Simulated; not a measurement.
# BClFHO: molecular dynamics, part 2 of 2

Purpose: to follow the molecule's vibrations and see whether its bonds hold. The start is relaxed first. Runs: 150 steps of 0.5 fs under a Langevin thermostat, set from 700 K to 175 K by a schedule; 150 steps of 0.5 fs under a Langevin thermostat at 300 K. SMILES of the start: OB(F)Cl.

RKS PBE/def2-SVP.

## 6. Snapshots as a file

Positions (Å) and forces (eV/Å):

```xyz
5
time_fs=9.5 T=366 dE=0.1632
B     0.047   -0.040   -0.001   -0.333   -0.020    1.633
O    -0.074   -0.130    1.359    1.290    0.210    0.131
H    -0.946    0.053    1.757    0.078   -0.197   -0.506
Cl    1.560    0.082   -0.885    0.048   -0.102    0.233
F    -1.095   -0.034   -0.642   -1.083    0.109   -1.491
5
time_fs=19.0 T=354 dE=0.2354
B     0.050   -0.033    0.076   -0.402   -0.011   -2.081
O    -0.131   -0.149    1.393    0.527    0.412    0.898
H    -1.068    0.081    1.586    0.322   -0.354    0.057
Cl    1.584    0.124   -0.909   -0.985   -0.208    1.219
F    -1.094   -0.036   -0.664    0.538    0.161   -0.093
5
time_fs=28.0 T=326 dE=0.2883
B     0.037   -0.020    0.026    0.859   -0.021    1.913
O    -0.148   -0.134    1.441    0.657    0.392   -2.672
H    -1.123   -0.029    1.497    0.105   -0.174    0.427
Cl    1.587    0.164   -0.898   -0.817   -0.220    1.051
F    -1.061   -0.008   -0.697   -0.804    0.022   -0.719
5
time_fs=37.5 T=631 dE=0.1466
B     0.076    0.006    0.057   -1.534    0.358   -1.438
O    -0.118   -0.115    1.373   -0.604   -0.333    1.205
H    -1.086   -0.221    1.640    1.486    0.219   -0.624
Cl    1.577    0.182   -0.845    0.285   -0.104    0.562
F    -1.035    0.069   -0.739    0.367   -0.140    0.295
5
time_fs=47.0 T=493 dE=0.2216
B     0.059    0.081    0.019   -0.120   -0.173    0.143
O    -0.063   -0.089    1.331   -1.966   -0.746    2.289
H    -1.021   -0.301    1.676    2.324    0.672   -1.099
Cl    1.573    0.184   -0.777    1.576    0.157   -0.333
F    -0.980    0.137   -0.766   -1.815    0.091   -1.000
5
time_fs=56.0 T=528 dE=0.1943
B     0.034    0.157   -0.014    0.451   -0.854    1.117
O    -0.004   -0.079    1.338   -2.836   -0.096    0.023
H    -0.984   -0.242    1.637    2.194    0.445   -0.597
Cl    1.603    0.180   -0.725    1.247    0.293   -0.535
F    -0.990    0.183   -0.844   -1.055    0.212   -0.009
5
time_fs=65.5 T=310 dE=0.3076
B     0.040    0.191    0.017   -0.723   -0.847   -1.934
O     0.019   -0.069    1.343   -2.781    0.357    0.666
H    -0.935   -0.092    1.731    1.885    0.020   -0.812
Cl    1.671    0.176   -0.679   -0.127    0.291   -0.187
F    -1.041    0.227   -0.905    1.746    0.179    2.268
5
time_fs=75.0 T=335 dE=0.2516
B     0.009    0.172   -0.045    1.199   -0.580    1.092
O     0.009   -0.050    1.321   -2.342    0.513    0.173
H    -0.880    0.013    1.837    1.704   -0.162   -1.432
Cl    1.723    0.173   -0.637   -0.889    0.137   -0.302
F    -1.037    0.280   -0.871    0.329    0.091    0.470
```

Reading of run 1. The set-point goes from 700 to 175 K in 75 fs, and the last tenth of the run averages 373 K. Such a rate, of order 10^16 K/s, is far beyond any furnace or quench, and the atoms lag the set-point. The bonds all hold.

## 7. Run 2

150 steps of 0.5 fs under a Langevin thermostat at 300 K, starting from the last frame of an earlier run, with new velocities.

Input file input.yaml:

```yaml
crystal:
  periodic: [false, false, false]
  atoms:
    - { symbol: B, position_ang: [0.009276, 0.172411, -0.044901] }
    - { symbol: O, position_ang: [0.009143, -0.049659, 1.320528] }
    - { symbol: H, position_ang: [-0.879823, 0.01313, 1.836539] }
    - { symbol: Cl, position_ang: [1.723368, 0.172733, -0.636703] }
    - { symbol: F, position_ang: [-1.036749, 0.279572, -0.871009] }
basis:
  gaussian: { orbitals: def2-SVP }
hamiltonian:
  xc: pbe
md:
  timestep: 0.5
  n_steps: 150
  ensemble: nvt_langevin
  temperature: 300.0
  initial_velocities: maxwell_boltzmann
  seed: 950527
  friction: 0.001
```

Started as:

```
> dft run input.yaml --threads 1 --pin off --max-ram 2048MiB --backend cpu --events-out ev --progress --plain --runs-dir out
```

Log, shortened:

```text
Warning: RAYON_NUM_THREADS=1 ignored (pool sized by the plan → 1); use --threads N
[...]
Functional definition: PBE
[...]
698 factors; their error is unknown
[...]
mean field -17964.14919888 eV, -660.1703065212 hartree, gradient 2.5e-5 eV, S^2 0.000000; 0 other end points of the search recorded, 0 dependent functions left out
[...]
reference -17964.14922395 eV, -660.1703074423 hartree; 20, 20 occupied and 45, 45 virtual orbitals, 698 factors
md step     0: t =     0.00 fs  T =   240.0 K  F+E_penalty+E_count = -17964.14919888 eV  E_kin = 0.155112 eV  (24 SCF iters)
[...]
md step    19: t =     9.50 fs  T =   290.3 K  F+E_penalty+E_count = -17964.19523254 eV  E_kin = 0.187652 eV  (25 SCF iters)
[...]
md step    38: t =    19.00 fs  T =   482.7 K  F+E_penalty+E_count = -17964.33099787 eV  E_kin = 0.311951 eV  (27 SCF iters)
[...]
md step    57: t =    28.50 fs  T =   321.5 K  F+E_penalty+E_count = -17964.22829660 eV  E_kin = 0.207809 eV  (25 SCF iters)
[...]
md step    74: t =    37.00 fs  T =   248.9 K  F+E_penalty+E_count = -17964.17900161 eV  E_kin = 0.160843 eV  (25 SCF iters)
md step    75: t =    37.50 fs  T =   283.1 K  F+E_penalty+E_count = -17964.20132031 eV  E_kin = 0.182959 eV  (25 SCF iters)
```

## 8. More of the same log: dynamics from the last frame of an earlier run

Output, continued, shortened:

```text
md step    76: t =    38.00 fs  T =   300.0 K  F+E_penalty+E_count = -17964.21489865 eV  E_kin = 0.193895 eV  (25 SCF iters)
[...]
md step    94: t =    47.00 fs  T =   343.1 K  F+E_penalty+E_count = -17964.25497073 eV  E_kin = 0.221733 eV  (25 SCF iters)
[...]
md step   112: t =    56.00 fs  T =   329.8 K  F+E_penalty+E_count = -17964.22499053 eV  E_kin = 0.213159 eV  (27 SCF iters)
[...]
md step   130: t =    65.00 fs  T =   447.1 K  F+E_penalty+E_count = -17964.28664709 eV  E_kin = 0.288946 eV  (27 SCF iters)
[...]
md step   148: t =    74.00 fs  T =   518.9 K  F+E_penalty+E_count = -17964.32665625 eV  E_kin = 0.335385 eV  (28 SCF iters)
[...]
md step   149: t =    74.50 fs  T =   486.0 K  F+E_penalty+E_count = -17964.30831587 eV  E_kin = 0.314098 eV  (28 SCF iters)
[...]
md step   150: t =    75.00 fs  T =   436.9 K  F+E_penalty+E_count = -17964.27524032 eV  E_kin = 0.282391 eV  (25 SCF iters)
Total energy: -17964.27526481 eV, -660.1749393587 hartree
Atom 0 at     0.103126     0.154563    -0.088820 Å, force     0.087488    -0.750076     2.394956 eV/Å
Atom 1 at    -0.143233    -0.318723     1.187504 Å, force     2.250566     0.083586    -1.313907 eV/Å
Atom 2 at    -1.032959    -0.239694     1.465614 Å, force    -2.128721     0.148750     0.488537 eV/Å
Atom 3 at     1.778289     0.205771    -0.547208 Å, force     0.460485     0.083119    -0.553573 eV/Å
Atom 4 at    -0.889564     0.571799    -0.831589 Å, force    -0.669818     0.434621    -1.016013 eV/Å
Dipole moment:    -0.331673    -0.002042     0.149125 e Å
```

Wall time 3.3 min (1 thread of Arm Neoverse V1, shared host); peak memory 0.1 GiB.

## 9. The trajectory

One step in 6; energies are changes from step 0:

```csv
time (fs),T (K),potential energy change (meV/atom)
0.0,240,0.0
3.0,229,-0.3
6.0,273,-6.3
9.0,265,-5.6
12.0,377,-19.7
15.0,447,-29.9
18.0,419,-26.9
21.0,506,-40.3
24.0,459,-35.3
27.0,274,-9.0
30.0,284,-12.0
33.0,325,-15.5
36.0,194,1.1
39.0,276,-9.8
42.0,361,-23.3
45.0,272,-11.9
48.0,295,-13.6
51.0,275,-12.3
54.0,199,1.4
57.0,312,-10.9
60.0,354,-15.9
63.0,278,-5.4
66.0,437,-25.4
69.0,569,-43.6
72.0,452,-26.4
75.0,437,-25.2
```

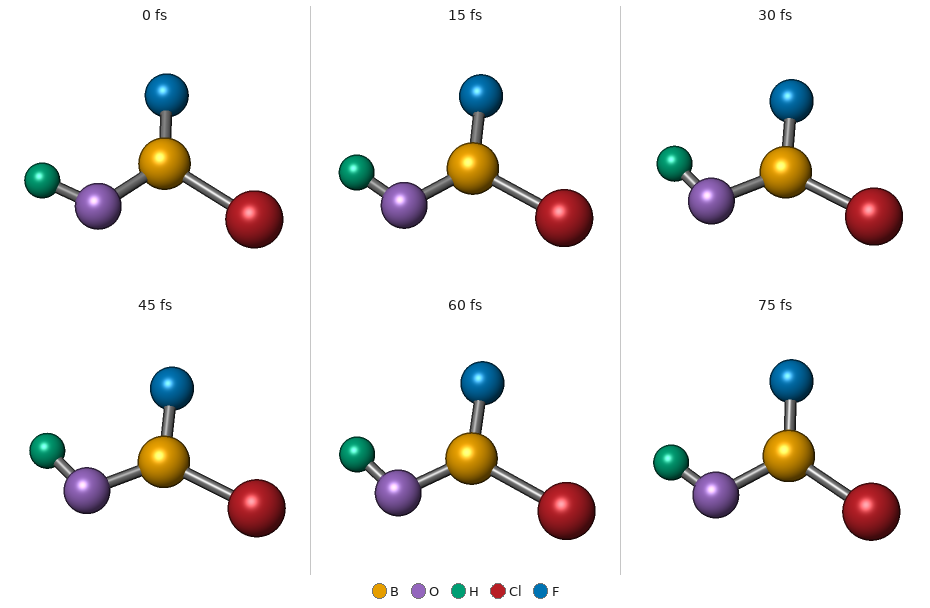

The system at six times, viewed from a chosen angle. Sticks join atoms within a bonding distance in each frame.

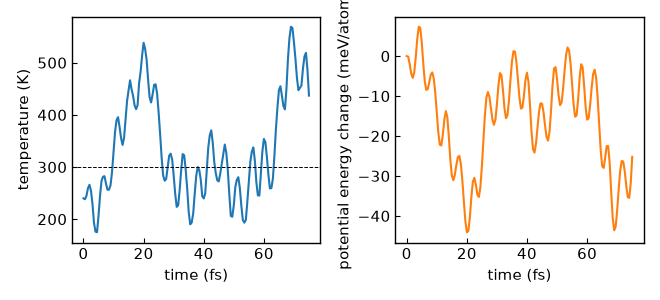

Traces against time; each panel has its own scale. The dashed line is the set temperature.

## 10. Positions and forces

Positions (Å) and forces (eV/Å):

```xyz
5
time_fs=9.5 T=290 dE=-0.0460
B     0.026    0.168   -0.004    0.478   -0.485   -0.289
O    -0.038   -0.103    1.340   -2.005    0.737    0.104
H    -0.935    0.034    1.809    1.534   -0.344   -1.160
Cl    1.722    0.183   -0.638   -0.814    0.092    0.053
F    -0.995    0.308   -0.901    0.807    0.000    1.292
5
time_fs=19.0 T=483 dE=-0.1818
B     0.088    0.126    0.020   -0.594    0.166   -1.181
O    -0.101   -0.134    1.322   -1.723    0.286    0.802
H    -1.071   -0.014    1.590    1.480   -0.299   -0.439
Cl    1.704    0.191   -0.641    0.491   -0.038   -0.033
F    -0.922    0.339   -0.872    0.347   -0.115    0.850
5
time_fs=28.0 T=299 dE=-0.0645
B     0.121    0.089   -0.010    0.042   -0.023    2.015
O    -0.164   -0.153    1.305   -1.275   -0.170   -0.168
H    -1.175   -0.141    1.385    1.580   -0.029    0.067
Cl    1.698    0.199   -0.645    1.706   -0.122   -0.281
F    -0.848    0.369   -0.818   -2.052    0.344   -1.634
5
time_fs=37.5 T=283 dE=-0.0521
B     0.145    0.075    0.052   -0.698    1.044   -1.941
O    -0.223   -0.185    1.285   -0.650   -0.911    2.081
H    -1.214   -0.258    1.340    0.957    0.177    0.015
Cl    1.726    0.209   -0.654    0.893   -0.233    0.338
F    -0.834    0.409   -0.807   -0.502   -0.077   -0.493
5
time_fs=47.0 T=343 dE=-0.1058
B     0.120    0.129    0.035   -0.116   -0.398    1.005
O    -0.264   -0.244    1.325    0.910    0.299   -1.358
H    -1.244   -0.271    1.362    0.267    0.067    0.007
Cl    1.773    0.212   -0.657   -0.529   -0.161    0.829
F    -0.845    0.443   -0.818   -0.532    0.193   -0.484
5
time_fs=56.0 T=330 dE=-0.0758
B     0.088    0.168    0.047    0.372   -0.685   -0.152
O    -0.258   -0.290    1.314    0.443    0.757   -1.427
H    -1.236   -0.227    1.397    0.331   -0.078    0.048
Cl    1.804    0.213   -0.641   -1.458   -0.050    1.036
F    -0.875    0.485   -0.844    0.312    0.056    0.496
5
time_fs=65.5 T=455 dE=-0.1399
B     0.082    0.167    0.032    0.411    0.127   -2.069
O    -0.212   -0.309    1.240    1.141   -0.070    0.457
H    -1.131   -0.213    1.482   -1.031    0.023    0.182
Cl    1.804    0.208   -0.601   -1.272   -0.001    0.658
F    -0.896    0.529   -0.853    0.751   -0.079    0.772
5
time_fs=75.0 T=437 dE=-0.1260
B     0.103    0.155   -0.089    0.087   -0.750    2.395
O    -0.143   -0.319    1.188    2.251    0.084   -1.314
H    -1.033   -0.240    1.466   -2.129    0.149    0.488
Cl    1.778    0.206   -0.547    0.461    0.083   -0.554
F    -0.890    0.572   -0.832   -0.670    0.435   -1.016
```

On run 2: Against a set 300 K the second half averages 341 K, going from 283 to 437 K over that half. No bond forms or breaks.

## 11. Outcome

What follows sums up all 2 parts.

| quantity | value |
| --- | --- |
| relaxation of the start | 6 moves, 0.231 eV lower |
| run 1: length | 150 steps of 0.5 fs |
| run 1: temperature, first and last step | 560 and 335 K |
| run 1: temperature, second half | mean 491 K, from 290 to 683 K |
| run 1: potential energy, second half | +42 meV/atom from this run's first step |
| run 1: bonds formed or broken | 0 |
| run 2: length | 150 steps of 0.5 fs |
| run 2: temperature, first and last step | 240 and 437 K |
| run 2: temperature, second half | mean 341 K, from 193 to 569 K |
| run 2: potential energy, second half | -16 meV/atom from this run's first step |
| run 2: bonds formed or broken | 0 |

What this shows: Mean temperatures of the second halves: 491 K, 341 K. No bond formed or broke in any run. Averages from a run of 75 fs with 5 atoms are rough. The nuclei move classically, without zero-point motion, which matters most for hydrogen.
